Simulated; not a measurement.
# H4N2Si: relaxing the atoms, batch in weak fields and harmonic vibrations

The task, for H4N2Si: 6 runs in a chain (relaxing the atoms, batch in weak fields and harmonic vibrations).

Method: DFT wB97X-V, Gaussian basis cc-pV(T+d)Z, and further levels as typed in the inputs.

### Step 1. The system as given

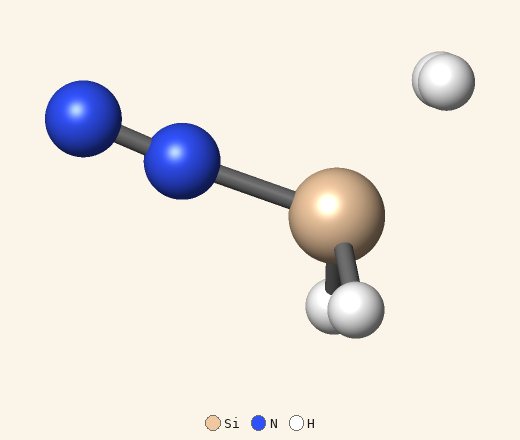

The starting structure, seen from a chosen angle (silicon light orange, nitrogen blue, hydrogen white).

Structure file:

```xyz
7

Si    0.0162   -0.0061   -0.0053
N    -0.0107    0.0087    1.7270
N     0.0174    0.0924    2.8632
H     1.0475   -0.8854   -0.4206
H    -1.0532   -0.9038   -0.3887
H     0.3690    1.6983   -0.6088
H    -0.3796    1.7058   -0.6110
```

### Step 2. Relaxing the atoms: H4N2Si

input.yaml

```yaml
relax:
  f_tol: 0.001
  max_steps: 200
crystal:
  periodic: [false, false, false]
  atoms:
    - { symbol: Si, position_ang: [0.016243, -0.006118, -0.005282] }
    - { symbol: "N", position_ang: [-0.01073, 0.008654, 1.726985] }
    - { symbol: "N", position_ang: [0.017448, 0.092388, 2.86319] }
    - { symbol: H, position_ang: [1.047506, -0.885379, -0.420601] }
    - { symbol: H, position_ang: [-1.053224, -0.903841, -0.388662] }
    - { symbol: H, position_ang: [0.369001, 1.698276, -0.608779] }
    - { symbol: H, position_ang: [-0.379578, 1.705828, -0.611006] }
basis:
  gaussian: { orbitals: "cc-pV(T+d)Z.json" }
hamiltonian:
  xc: { name: wB97X-V }
```

Command:

```sh
$ dft run input.yaml --threads 4 --pin off --max-ram 8192MiB --backend cpu --events-out ev --progress --plain --runs-dir out
```

Log:

```text
Warning: RAYON_NUM_THREADS=4 ignored (pool sized by the plan → 4); use --threads N
The last accepted step is kept in <dir> (removed where the run ends without a failure and the disk answers)
Engine: dft, x86_64-unknown-linux-gnu
Functional definition: wB97X-V
  parameter omega = 0.3/bohr
  parameter cx = 0.167
  parameter cx1 = 0.603
  parameter cx2 = 1.194
  parameter css0 = 0.556
  parameter css1 = -0.257
  parameter cos0 = 1.219
  parameter cos1 = -1.850
  parameter b = 6.0
  parameter c = 0.01
  exchange = spin_sum(e_x_unif_sr(omega)*poly(b97_u_x, 1 - cx, cx1, cx2)) + cx*exact_x_sr(omega) + exact_x_lr(omega)
  correlation = spin_sum(e_c_pw_same_spin*poly(b97_u_same, css0, css1))
      + integral(e_c_pw_opposite_spin*poly(b97_u_opposite, cos0, cos1)) + vv10(b, c)
907 factors; their error is unknown
225 factors; integrals over basis functions are off by at most 1.3e-6 eV
mean field evaluation 1: about -10911.6537 eV, gradient 3.9e1 eV
mean field evaluation 2: about -10908.0487 eV, gradient 5.6e1 eV
mean field evaluation 4: about -10915.9299 eV, gradient 6.3e0 eV
mean field evaluation 8: about -10916.0160 eV, gradient 1.2e-1 eV
mean field evaluation 16: about -10916.0498 eV, gradient 4.2e-3 eV
mean field -10916.04977977 eV, -401.1574302424 hartree, gradient 3.7e-5 eV, S^2 0.000000; 0 other end points of the search recorded, 0 dependent functions left out
[... from here on, the SCF cycles and remarks between the steps are left out, and one step in 2 is shown ...]
relax step   1: F+E_penalty+E_count = -10916.04977977 eV  Δ(F+E_penalty+E_count) = +0.000e0 eV  max|allowed force component| = 3.140e0 eV/Å  Δτ_max = 0.0000 Å  (39 SCF iters, accepted)
relax step   2: F+E_penalty+E_count = -10917.67789125 eV  Δ(F+E_penalty+E_count) = -1.628e0 eV  max|allowed force component| = 2.349e0 eV/Å  Δτ_max = 0.1948 Å  (44 SCF iters, accepted)
relax step   4: F+E_penalty+E_count = -10918.74597459 eV  Δ(F+E_penalty+E_count) = -3.476e-1 eV  max|allowed force component| = 1.532e0 eV/Å  Δτ_max = 0.1949 Å  (39 SCF iters, accepted)
relax step   6: F+E_penalty+E_count = -10919.26188222 eV  Δ(F+E_penalty+E_count) = -2.414e-1 eV  max|allowed force component| = 1.603e0 eV/Å  Δτ_max = 0.1949 Å  (37 SCF iters, accepted)
relax step   8: F+E_penalty+E_count = -10919.55904205 eV  Δ(F+E_penalty+E_count) = -9.407e-2 eV  max|allowed force component| = 3.499e0 eV/Å  Δτ_max = 0.1938 Å  (42 SCF iters, accepted)
relax step  10: F+E_penalty+E_count = -10919.67973302 eV  Δ(F+E_penalty+E_count) = -2.388e-2 eV  max|allowed force component| = 3.038e-1 eV/Å  Δτ_max = 0.1998 Å  (33 SCF iters, accepted)
relax step  12: F+E_penalty+E_count = -10919.68403042 eV  Δ(F+E_penalty+E_count) = +7.242e-3 eV  max|allowed force component| = 7.797e-1 eV/Å  Δτ_max = 0.1998 Å  (33 SCF iters, rejected (line search))
relax step  14: F+E_penalty+E_count = -10919.69442613 eV  Δ(F+E_penalty+E_count) = +1.286e-3 eV  max|allowed force component| = 4.412e-1 eV/Å  Δτ_max = 0.0981 Å  (32 SCF iters, rejected (line search))
relax step  16: F+E_penalty+E_count = -10919.69894892 eV  Δ(F+E_penalty+E_count) = -1.455e-3 eV  max|allowed force component| = 1.567e-1 eV/Å  Δτ_max = 0.0492 Å  (33 SCF iters, accepted)
relax step  18: F+E_penalty+E_count = -10919.70579206 eV  Δ(F+E_penalty+E_count) = -6.745e-3 eV  max|allowed force component| = 1.773e-2 eV/Å  Δτ_max = 0.1125 Å  (33 SCF iters, accepted)
relax step  20: F+E_penalty+E_count = -10919.70653111 eV  Δ(F+E_penalty+E_count) = -7.390e-4 eV  max|allowed force component| = 1.585e-2 eV/Å  Δτ_max = 0.0332 Å  (32 SCF iters, accepted)
relax step  22: F+E_penalty+E_count = -10919.70720115 eV  Δ(F+E_penalty+E_count) = -6.700e-4 eV  max|allowed force component| = 1.718e-2 eV/Å  Δτ_max = 0.0409 Å  (32 SCF iters, accepted)
relax step  24: F+E_penalty+E_count = -10919.70787674 eV  Δ(F+E_penalty+E_count) = -4.391e-4 eV  max|allowed force component| = 4.365e-3 eV/Å  Δτ_max = 0.0223 Å  (33 SCF iters, accepted)
relax step  26: F+E_penalty+E_count = -10919.70736308 eV  Δ(F+E_penalty+E_count) = +6.310e-4 eV  max|allowed force component| = 1.873e-1 eV/Å  Δτ_max = 0.1225 Å  (33 SCF iters, rejected (line search))
relax step  28: F+E_penalty+E_count = -10919.70824605 eV  Δ(F+E_penalty+E_count) = +2.811e-5 eV  max|allowed force component| = 1.290e-1 eV/Å  Δτ_max = 0.0663 Å  (33 SCF iters, rejected (line search))
relax step  30: F+E_penalty+E_count = -10919.70852794 eV  Δ(F+E_penalty+E_count) = -1.259e-4 eV  max|allowed force component| = 5.797e-2 eV/Å  Δτ_max = 0.0348 Å  (33 SCF iters, accepted)
relax step  32: F+E_penalty+E_count = -10919.70882308 eV  Δ(F+E_penalty+E_count) = -2.493e-4 eV  max|allowed force component| = 1.194e-1 eV/Å  Δτ_max = 0.0202 Å  (32 SCF iters, accepted)
relax step  34: F+E_penalty+E_count = -10919.70909941 eV  Δ(F+E_penalty+E_count) = -1.628e-4 eV  max|allowed force component| = 3.792e-2 eV/Å  Δτ_max = 0.0331 Å  (33 SCF iters, accepted)
relax step  36: F+E_penalty+E_count = -10919.70937281 eV  Δ(F+E_penalty+E_count) = -1.047e-4 eV  max|allowed force component| = 6.073e-2 eV/Å  Δτ_max = 0.0058 Å  (27 SCF iters, accepted)
relax step  38: F+E_penalty+E_count = -10919.70951227 eV  Δ(F+E_penalty+E_count) = +3.963e-5 eV  max|allowed force component| = 2.383e-1 eV/Å  Δτ_max = 0.1337 Å  (32 SCF iters, rejected (line search))
relax step  40: F+E_penalty+E_count = -10919.70964100 eV  Δ(F+E_penalty+E_count) = +9.501e-5 eV  max|allowed force component| = 1.828e-1 eV/Å  Δτ_max = 0.0994 Å  (33 SCF iters, rejected (line search))
relax step  42: F+E_penalty+E_count = -10919.70988712 eV  Δ(F+E_penalty+E_count) = +7.744e-6 eV  max|allowed force component| = 5.636e-2 eV/Å  Δτ_max = 0.0490 Å  (32 SCF iters, rejected (line search))
relax step  44: F+E_penalty+E_count = -10919.71008238 eV  Δ(F+E_penalty+E_count) = -7.758e-5 eV  max|allowed force component| = 1.046e-2 eV/Å  Δτ_max = 0.0243 Å  (33 SCF iters, accepted)
relax step  46: F+E_penalty+E_count = -10919.71026735 eV  Δ(F+E_penalty+E_count) = -1.158e-4 eV  max|allowed force component| = 9.365e-2 eV/Å  Δτ_max = 0.0543 Å  (33 SCF iters, accepted)
relax step  48: F+E_penalty+E_count = -10919.71040470 eV  Δ(F+E_penalty+E_count) = -9.621e-5 eV  max|allowed force component| = 1.078e-1 eV/Å  Δτ_max = 0.0529 Å  (33 SCF iters, accepted)
relax step  50: F+E_penalty+E_count = -10919.71053292 eV  Δ(F+E_penalty+E_count) = -6.330e-5 eV  max|allowed force component| = 1.353e-1 eV/Å  Δτ_max = 0.0388 Å  (33 SCF iters, accepted)
relax step  52: F+E_penalty+E_count = -10919.71073036 eV  Δ(F+E_penalty+E_count) = -1.034e-4 eV  max|allowed force component| = 6.576e-2 eV/Å  Δτ_max = 0.0348 Å  (33 SCF iters, accepted)
relax step  54: F+E_penalty+E_count = -10919.71088366 eV  Δ(F+E_penalty+E_count) = -6.644e-5 eV  max|allowed force component| = 2.287e-2 eV/Å  Δτ_max = 0.0389 Å  (33 SCF iters, accepted)
relax step  56: F+E_penalty+E_count = -10919.71099054 eV  Δ(F+E_penalty+E_count) = -1.069e-4 eV  max|allowed force component| = 2.182e-2 eV/Å  Δτ_max = 0.0512 Å  (33 SCF iters, accepted)
relax step  58: F+E_penalty+E_count = -10919.71114258 eV  Δ(F+E_penalty+E_count) = -1.218e-4 eV  max|allowed force component| = 5.809e-2 eV/Å  Δτ_max = 0.0128 Å  (33 SCF iters, accepted)
relax step  60: F+E_penalty+E_count = -10919.71142410 eV  Δ(F+E_penalty+E_count) = -2.087e-4 eV  max|allowed force component| = 2.742e-2 eV/Å  Δτ_max = 0.0584 Å  (33 SCF iters, accepted)
relax step  62: F+E_penalty+E_count = -10919.71166870 eV  Δ(F+E_penalty+E_count) = -2.446e-4 eV  max|allowed force component| = 1.139e-1 eV/Å  Δτ_max = 0.0952 Å  (33 SCF iters, accepted)
relax step  64: F+E_penalty+E_count = -10919.71196256 eV  Δ(F+E_penalty+E_count) = -2.939e-4 eV  max|allowed force component| = 2.640e-2 eV/Å  Δτ_max = 0.0471 Å  (33 SCF iters, accepted)
relax step  66: F+E_penalty+E_count = -10919.71253011 eV  Δ(F+E_penalty+E_count) = -3.593e-4 eV  max|allowed force component| = 7.576e-2 eV/Å  Δτ_max = 0.0726 Å  (33 SCF iters, accepted)
relax step  68: F+E_penalty+E_count = -10919.71336841 eV  Δ(F+E_penalty+E_count) = -3.661e-4 eV  max|allowed force component| = 3.054e-1 eV/Å  Δτ_max = 0.0638 Å  (33 SCF iters, accepted)
relax step  70: F+E_penalty+E_count = -10919.71643296 eV  Δ(F+E_penalty+E_count) = -2.319e-3 eV  max|allowed force component| = 3.594e-1 eV/Å  Δτ_max = 0.1960 Å  (32 SCF iters, accepted)
relax step  72: F+E_penalty+E_count = -10919.71868736 eV  Δ(F+E_penalty+E_count) = -2.254e-3 eV  max|allowed force component| = 2.841e-1 eV/Å  Δτ_max = 0.0948 Å  (33 SCF iters, accepted)
relax step  74: F+E_penalty+E_count = -10919.71938590 eV  Δ(F+E_penalty+E_count) = +1.070e-3 eV  max|allowed force component| = 3.281e-1 eV/Å  Δτ_max = 0.1463 Å  (33 SCF iters, rejected (line search))
relax step  76: F+E_penalty+E_count = -10919.72333169 eV  Δ(F+E_penalty+E_count) = -8.644e-4 eV  max|allowed force component| = 1.487e-2 eV/Å  Δτ_max = 0.0608 Å  (32 SCF iters, accepted)
relax step  78: F+E_penalty+E_count = -10919.72365230 eV  Δ(F+E_penalty+E_count) = -3.206e-4 eV  max|allowed force component| = 2.638e-2 eV/Å  Δτ_max = 0.0508 Å  (33 SCF iters, accepted)
relax step  80: F+E_penalty+E_count = -10919.72371110 eV  Δ(F+E_penalty+E_count) = -5.572e-5 eV  max|allowed force component| = 1.247e-2 eV/Å  Δτ_max = 0.0063 Å  (26 SCF iters, accepted)
relax step  82: F+E_penalty+E_count = -10919.72371702 eV  Δ(F+E_penalty+E_count) = -2.205e-6 eV  max|allowed force component| = 1.674e-3 eV/Å  Δτ_max = 0.0008 Å  (23 SCF iters, accepted)
relax step  84: F+E_penalty+E_count = -10919.72371726 eV  Δ(F+E_penalty+E_count) = -3.756e-8 eV  max|allowed force component| = 5.742e-4 eV/Å  Δτ_max = 0.0002 Å  (21 SCF iters, accepted)
[... 3 lines left out ...]
mean field -10919.72371726 eV, -401.2924449549 hartree, gradient 2.3e-5 eV, S^2 0.000000; 1 other end points of the search recorded, 0 dependent functions left out
[... 2 lines left out ...]
Total energy: -10919.72371545 eV, -401.2924448882 hartree
Atom 0 at     0.010652    -1.045106    -0.353387 Å, force    -0.000016     0.000042    -0.000041 eV/Å
Atom 1 at     0.015572     0.107059     1.331092 Å, force    -0.000001     0.000491     0.000534 eV/Å
Atom 2 at     0.015480     0.864872     2.119693 Å, force    -0.000004    -0.000532    -0.000574 eV/Å
Atom 3 at     1.138384    -1.798663     0.317143 Å, force     0.000038     0.000017     0.000029 eV/Å
Atom 4 at    -1.087316    -1.821933     0.339613 Å, force    -0.000026     0.000006     0.000034 eV/Å
Atom 5 at    -0.041001     2.397375    -0.814040 Å, force     0.000004    -0.000007     0.000019 eV/Å
Atom 6 at    -0.045105     3.006204    -0.384270 Å, force     0.000004    -0.000018    -0.000001 eV/Å
Dipole moment:     0.001360     0.142229     0.277535 e Å
```

Wall time 2 min (4 threads of Intel Xeon 6975P-C (Granite Rapids), shared host); peak memory 0.41 GiB.

Step by step:

```
step  E - E(step 1) (eV)  largest force component (eV/Å)
   1              0.0000                          3.1399
   2             -1.6281                          2.3492
   3             -2.3486                          1.9924
   4             -2.6962                          1.5317
   5             -2.9707                          1.4671
   6             -3.2121                          1.6032
   7             -3.4152                          0.9056
   8             -3.5093                          3.4985
   9             -3.6061                          0.5153
  10             -3.6300                          0.3038
  11             -3.6415                          0.0706
  12             -3.6343                          0.7797
  13             -3.6459                          0.0949
  14             -3.6446                          0.4412
  15             -3.6477                          0.0674
  16             -3.6492                          0.1567
  17             -3.6493                          0.3017
  18             -3.6560                          0.0177
  19             -3.6364                          0.9890
  20             -3.6568                          0.0158
  21             -3.6545                          0.3456
  22             -3.6574                          0.0172
  23             -3.6577                          0.1577
  24             -3.6581                          0.0044
  25             -3.6582                          0.0024
  26             -3.6576                          0.1873
  27             -3.6585                          0.0355
  28             -3.6585                          0.1290
  29             -3.6586                          0.0398
  30             -3.6587                          0.0580
  31             -3.6588                          0.1237
  32             -3.6590                          0.1194
  33             -3.6592                          0.0752
  34             -3.6593                          0.0379
  35             -3.6595                          0.1447
  36             -3.6596                          0.0607
  37             -3.6598                          0.0276
  38             -3.6597                          0.2383
  39             -3.6600                          0.0539
  40             -3.6599                          0.1828
  41             -3.6601                          0.0382
  42             -3.6601                          0.0564
  43             -3.6602                          0.0126
  44             -3.6603                          0.0105
  45             -3.6604                          0.0223
  46             -3.6605                          0.0937
  47             -3.6605                          0.0975
  48             -3.6606                          0.1078
  49             -3.6607                          0.1225
  50             -3.6608                          0.1353
  51             -3.6608                          0.1328
  52             -3.6610                          0.0658
  53             -3.6610                          0.0193
  54             -3.6611                          0.0229
  55             -3.6610                          0.1950
  56             -3.6612                          0.0218
  57             -3.6612                          0.1699
  58             -3.6614                          0.0581
  59             -3.6614                          0.0267
  60             -3.6616                          0.0274
  61             -3.6611                          0.4565
  62             -3.6619                          0.1139
  63             -3.6618                          0.3072
  64             -3.6622                          0.0264
  65             -3.6624                          0.0363
  66             -3.6628                          0.0758
  67             -3.6632                          0.2164
  68             -3.6636                          0.3054
  69             -3.6643                          0.2671
  70             -3.6667                          0.3594
  71             -3.6652                          0.7752
  72             -3.6689                          0.2841
  73             -3.6707                          0.1657
  74             -3.6696                          0.3281
  75             -3.6727                          0.0420
  76             -3.6736                          0.0149
  77             -3.6727                          0.1914
  78             -3.6739                          0.0264
  79             -3.6739                          0.0273
  80             -3.6739                          0.0125
  81             -3.6739                          0.0084
  82             -3.6739                          0.0017
  83             -3.6739                          0.0017
  84             -3.6739                          0.0006
```

Step 1 is the start. Steps 12, 14, 19, 21, 26, 28, 38, 40 and more were tried and not accepted.

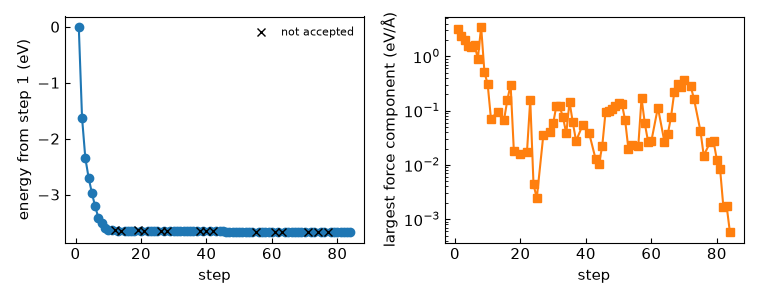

Energy and largest force along the relaxation.

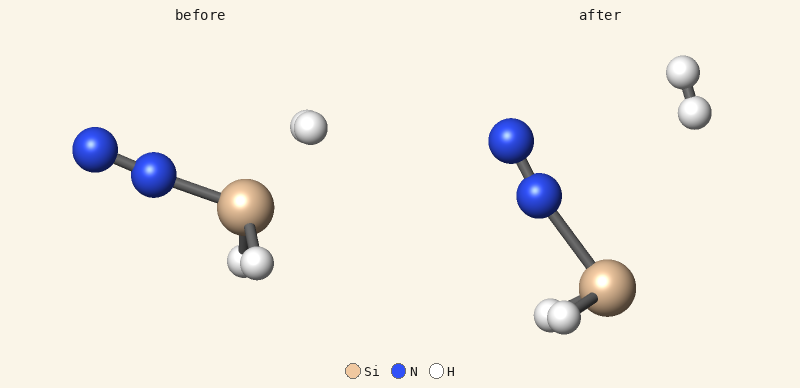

The structure before (left) and after (right) the relaxation, drawn at the same scale.

Before: Bond lengths: Si1–N2 1.733 Å, N2–N3 1.140 Å, Si1–H4 1.417 Å, Si1–H5 1.448 Å. Angles: Si1–N2–N3 175.6°, N2–Si1–H4 108.0°, N2–Si1–H5 105.0°, H4–Si1–H5 94.3°.

After: Bond lengths: Si1–N2 2.041 Å, N2–N3 1.094 Å, Si1–H4 1.513 Å, Si1–H5 1.513 Å. Angles: Si1–N2–N3 170.5°, N2–Si1–H4 85.0°, N2–Si1–H5 85.0°, H4–Si1–H5 94.7°.

### Step 3. Batch in weak fields

It takes final geometries of earlier steps.

input.yaml

```yaml
hamiltonian:
  xc: { name: wB97X-V }
batch:
  members: [f0p.yaml, f0m.yaml, f1p.yaml, f1m.yaml, f2p.yaml, f2m.yaml]
output:
  forces: true
scf:
  lower_state_search: "off"
# f0m.yaml, one of 6 members:
crystal:
  periodic: [false, false, false]
  atoms:
    - { symbol: Si, position_ang: [0.01065215, -1.04510626, -0.35338711] }
    - { symbol: "N", position_ang: [0.01557171, 0.1070585, 1.33109222] }
    - { symbol: "N", position_ang: [0.01547992, 0.86487221, 2.11969335] }
    - { symbol: H, position_ang: [1.13838355, -1.79866316, 0.31714289] }
    - { symbol: H, position_ang: [-1.0873157, -1.82193266, 0.33961305] }
    - { symbol: H, position_ang: [-0.04100109, 2.39737496, -0.81403973] }
    - { symbol: H, position_ang: [-0.04510454, 3.0062044, -0.38426969] }
basis:
  gaussian:
    orbitals: "cc-pV(T+d)Z.json"
    point_charges:
      - { charge: 2.500062, position_ang: [60.000952, 0.244258, 0.365121] }
      - { charge: -2.500062, position_ang: [-59.999048, 0.244258, 0.365121] }
```

Log, shortened:

```text
Warning: RAYON_NUM_THREADS=4 ignored (pool sized by the plan → 4); use --threads N
[...]
[... 1 set-up line as earlier in the session ...]
[...]
      + integral(e_c_pw_opposite_spin*poly(b97_u_opposite, cos0, cos1)) + vv10(b, c)
[...]
      + integral(e_c_pw_opposite_spin*poly(b97_u_opposite, cos0, cos1)) + vv10(b, c)
[...]
      + integral(e_c_pw_opposite_spin*poly(b97_u_opposite, cos0, cos1)) + vv10(b, c)
[...]
      + integral(e_c_pw_opposite_spin*poly(b97_u_opposite, cos0, cos1)) + vv10(b, c)
[...]
Member 5: Atom 4 at    -1.087316    -1.821933     0.339613 Å, force    -0.001202    -0.000014     0.003900 eV/Å
Member 5: Atom 5 at    -0.041001     2.397375    -0.814040 Å, force    -0.000001     0.000235    -0.000204 eV/Å
Member 5: Atom 6 at    -0.045105     3.006204    -0.384270 Å, force     0.000017    -0.000337     0.000251 eV/Å
Member 5: Dipole moment:     0.001357     0.139573     0.265677 e Å
Member 5: Checks for a lower state left out: stability, starts, cluster_reference, orbital_swaps, neighbouring_geometries, increment
```

Wall time 7.9 s (4 threads of Intel Xeon 6975P-C (Granite Rapids), shared host); peak memory 0.95 GiB.

(Part 1 of 3 ends here.)
